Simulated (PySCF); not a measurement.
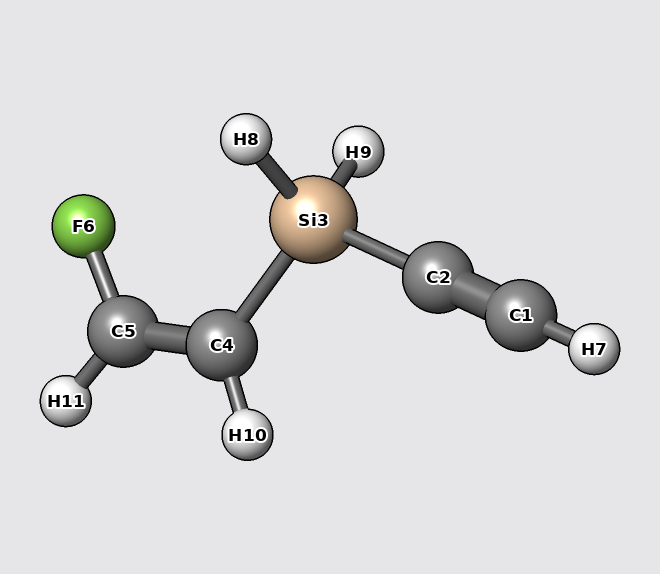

The thickness of each stick grows with its Mayer bond order. The geometry was computed by an optimisation with PBE0-D3(BJ)/def2-SVP. No frequency run is at hand to confirm it as a minimum. Level of theory: PBE0/def2-SVP (PySCF 2.14.0).

### Which bond has the highest Mayer bond order?

C1–C2, 2.64, at a length of 1.217 Å.

List the Mayer bond orders of C1–C2, C1–H7, C2–Si3, Si3–C4, Si3–H8, Si3–H9, C4–C5, C4–H10, C5–F6, C5–H11. Atoms whose distances differ by more than 0.02 Å in this geometry are listed apart.

```
  bond  Mayer order  length (Å)
 C1–C2         2.64       1.217
 C1–H7         1.05       1.076
C2–Si3         0.91       1.837
Si3–C4         0.92       1.870
Si3–H8         0.95       1.492
Si3–H9         0.95       1.492
 C4–C5         1.87       1.330
C4–H10         0.92       1.094
 C5–F6         1.06       1.333
C5–H11         0.97       1.095
```

Run time: the PBE0/def2-SVP NMR shielding run behind this (11 atoms in its input) needed 8.5 s on one thread of Arm Neoverse V1, with a peak memory of 0.56 GiB. The host was shared with other jobs, which can slow a run.
